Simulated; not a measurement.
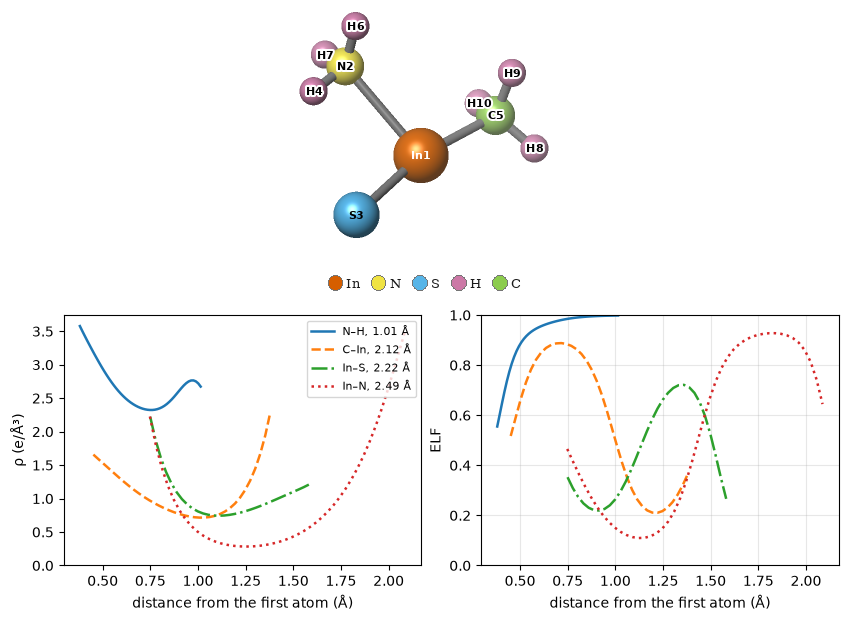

CH₆InNS. Electron density and ELF along straight lines between neighbouring atoms. The curves leave out the atomic cores. The structure is drawn too.

The product side of a reaction path; geometry: PBE0-D4/def2-TZVP; core potentials replace the inner electrons of In.

Method: RKS PBE0-D4/def2-TZVPP.

```xyz
10

In   -1.1469    0.1363    0.1006
N     0.6636   -0.4921   -1.4916
S    -2.7361   -0.1510   -1.4218
H    -0.0172   -0.6405   -2.2349
C     0.0271    0.5234    1.8257
H     1.3251    0.2124   -1.7982
H     1.1731   -1.3566   -1.3467
H    -0.6057    0.8190    2.6619
H     0.7347    1.3251    1.6098
H     0.5823   -0.3760    2.0953
```

### What can be read from the curves?

N–H (1.01 Å): ρ is about 2.9 e/Å³ halfway; the ELF climbs to about 1 towards the hydrogen, as it does in any bond to H: an ordinary covalent bond to hydrogen.
C–In (2.12 Å): ρ is about 0.72 e/Å³ halfway; the ELF peaks at about 0.90 in the valence shell of C, 0.7 Å from its nucleus, and drops to about 0.20 between the two atoms.
In–S (2.22 Å): ρ is about 0.74 e/Å³ halfway; the ELF peaks at about 0.70 in the valence shell of S, 0.9 Å from its nucleus, and drops to about 0.20 between the two atoms.
In–N (2.49 Å): the density is about 0.28 e/Å³ at the midpoint; the ELF peaks at about 0.95 in the valence shell of N, 0.7 Å from its nucleus, and drops to about 0.10 between the two atoms.

Timing: the PBE0-D4/def2-TZVPP run behind this (10 atoms in its input) took 3.1 s of wall time on 4 threads of Arm Neoverse V1. Command: `dft run in.yaml --threads 4 --pin off --events-out ev --progress --plain --max-ram 9574MiB`. The host was shared, so the time is rough. The program was a development build.
